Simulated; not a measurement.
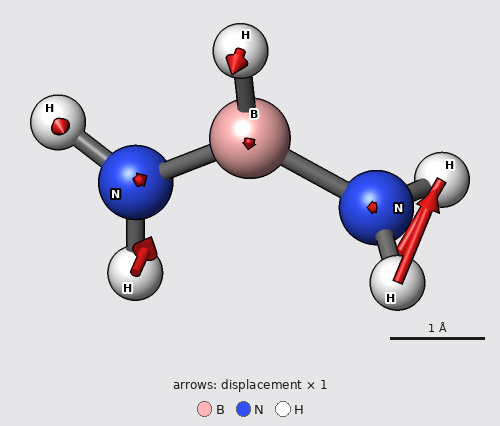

A relaxation of BN2H5. The starting structure is drawn; red arrows show the displacements, at their true length. The two geometries are superimposed by the best rigid fit.

A ball-and-stick model, seen at a tilt.

The run prepares the start of a later molecular dynamics calculation, from a guessed geometry.

All numbers below come from RKS PBE0-D4/def2-SVP. Settings: no spin polarisation; force threshold 0.02 eV/Å; at most 40 steps.

Q: What happened in the run?

A: After 11 geometry steps the energy has fallen by 38.8 kcal/mol. The largest force component goes from 3 to 0.0051 eV/Å. The atom that moves furthest after the best rigid fit is an H atom (1.13 Å). By element the largest moves are H 1.13 Å, N 0.16 Å, B 0.13 Å. Near-neighbour distances that change, for instance: B–N 1.550 → 1.412 Å, H–N 1.060 → 1.011 Å, B–H 1.190 → 1.214 Å. Among the angles between lasting bonds that change: H–N–H 120.0° → 113.7°, B–N–H 120.0° → 124.5°, N–B–N 120.0° → 123.4°. Among other motions, groups turn about B–N by about 90°.

Time and hardware: the PBE0-D4/def2-SVP relaxation behind this (8 atoms in its input) needed 14 s of wall time on one thread of Intel Xeon 6975P-C (Granite Rapids), with a peak memory of 0.13 GiB. The host was shared with other jobs. The program was a development build.
